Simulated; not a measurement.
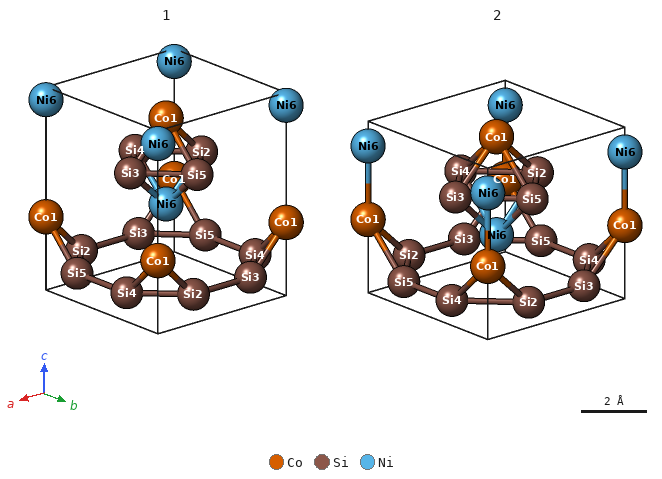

Two geometries of a crystal of CoSi4Ni (a generated structure, set up in I4mm) (coarse preliminary run), drawn at one scale. One is the start of a relaxation, the other its converged end. Style: ball-and-stick. Shown: the conventional cell (2 times the calculation's cell), from a free direction. Lengths and directions refer to the drawn axes.

All numbers below come from an electronic-structure code, DFT PBE, scalar-relativistic, plane waves, PAW. Settings: plane-wave cutoff 420 eV; k-point mesh 6 × 6 × 6; occupations gaussian; smearing width 0.1 eV; collinear spin; cell and atoms relaxed; force threshold 0.04 eV/Å; at most 70 steps.

Q: Which one is relaxed?

A: Structure 2 is the relaxed one. Ni6 moves most relative to the cell: 0.46 Å along −c. Largest moves by element: Ni 0.46 Å, Co 0.37 Å, Si 0.12 Å. The drawn cell changes as follows: a = b 5.263 → 5.630 Å (+7.0 %), c 6.677 → 5.639 Å (−15.5 %); the volume changes by −3.3 %. Among the contacts that change: Co1–Ni6 3.852 → 2.417 Å, Si2–Si3 2.919 → 3.364 Å, Si2–Ni6 2.000 → 2.348 Å, Si2–Si4 2.064 → 2.379 Å. New bonds form: Co1–Ni6 (3.85 → 2.42 Å). Among the angles between lasting bonds that change: Si2–Co1–Si3 90.1° → 93.4°, Si2–Ni6–Si3 93.8° → 91.5°. The space group stays I4mm (No. 107). After 5 accepted moves (6 points after the start) the energy has fallen by 918 meV per atom. The largest force component goes from 10 to 0.034 eV/Å. Pressure: 43.14 GPa at the start and 0.11 GPa at the end. The SCF was repeated once at an unchanged geometry on a basis and grid sized afresh for the cell, which shifted the energy by 1.1 meV per atom at most. The program noted that the starting moments weren't kept. The run may lie on a higher electronic state than the lowest, so the end point isn't shown to be the ground-state structure. Cost: 56 s on 4 threads of Intel(R) Xeon(R) Platinum 8488C (Sapphire Rapids) (shared host), peak memory 0.59 GiB.
